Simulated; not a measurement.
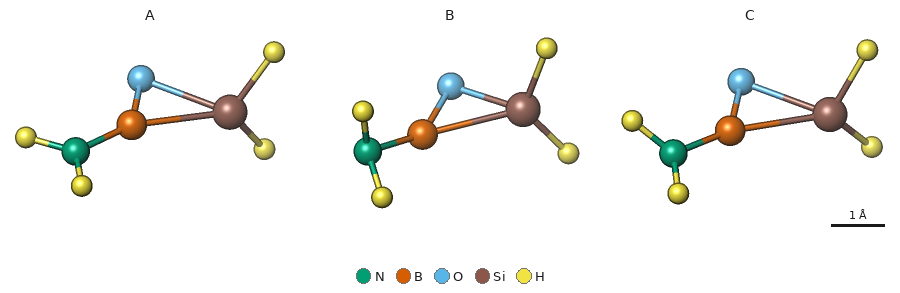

3 geometries from one relaxation of BSiNH4O, in shuffled order. Style: ball-and-stick. Shown at a tilt.

The run was meant to prepare an end point of a later path (torsion) calculation, from a guessed geometry; whether the relaxed structure still is that end point isn't judged here.

All numbers below come from an electronic-structure code, RKS PBE0-D4/6-31G. Settings: no spin polarisation; force threshold 0.015 eV/Å; at most 40 steps.

Question: Put them in the order of the run, from the start to the converged end.

Answer: B, C, A. They are steps 0, 4, 10, at +2.285 eV, +0.157 eV relative to the last. Over 9 accepted moves (10 points after the start) the energy falls by 2.285 eV. Largest force component: 5.2 eV/Å at the start, 0.0099 eV/Å at the end. The line search rejected the trial step at point 8 of the run, counted from 0. An H atom moves most after the best rigid fit: 1.16 Å. Largest moves by element: H 1.16 Å, B 0.46 Å, O 0.39 Å, N 0.22 Å, Si 0.17 Å. Some distances before and after: O–Si 1.639 → 1.895 Å, H–N 1.084 → 1.006 Å, H–Si 1.432 → 1.501 Å, B–O 1.443 → 1.374 Å. Bond angles that change, for instance: H–Si–H 124.5° → 110.4°, O–B–Si 54.2° → 66.7°, B–N–H 110.1° → 122.5°. Among other motions, torsion angles change about B–O by about 40°. Cost: 47 s on 1 thread of Arm Neoverse N1 (shared host), peak memory 0.15 GiB.
